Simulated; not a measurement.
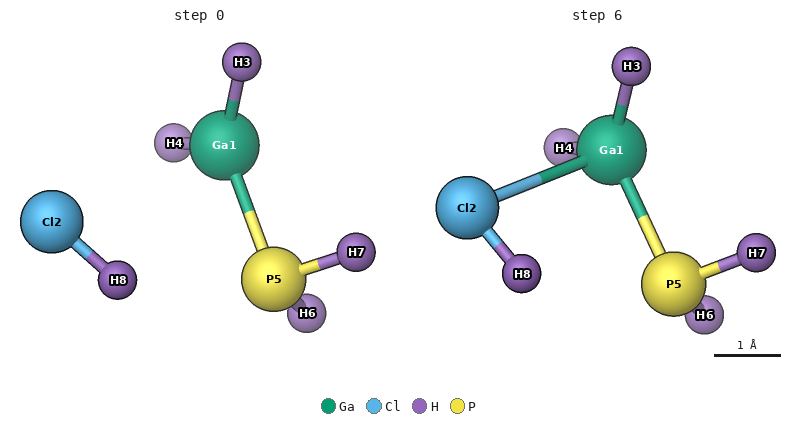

The structure of GaPH5Cl before (left) and after (right) a relaxation, at one scale.

The picture is a ball-and-stick view, seen at a tilt.

The run was meant to prepare an end point of a later path (reaction) calculation, from a guessed geometry; whether the relaxed structure still is that end point isn't judged here.

Level of theory: RKS PBE0-D4/def2-SVP. (no spin polarisation; force threshold 0.03 eV/Å; at most 50 steps)

> Describe what moved and what it gained.

After 6 geometry steps the energy has fallen by 2.58 kcal/mol. The largest force component goes from 1.1 to 0.0073 eV/Å. The largest move after the best rigid fit is that of Cl2, 0.44 Å. Largest moves by element: Cl 0.44 Å, Ga 0.22 Å, H 0.18 Å, P 0.09 Å. Among the contacts that change: Ga1–Cl2 3.435 → 2.789 Å, Ga1–P5 2.300 → 2.347 Å, Cl2–H8 1.336 → 1.306 Å.

Limits of the set-up: the start holds two separate molecules, 2.6 Å apart at their closest, whose relative position is a soft coordinate.

Timing: the PBE0-D4/def2-SVP relaxation behind this (8 atoms in its input) needed 19 s on 2 threads of Intel Xeon Platinum 8259CL (Skylake/Cascade Lake), with a peak memory of 0.23 GiB. The host was shared, and the program was a development build.
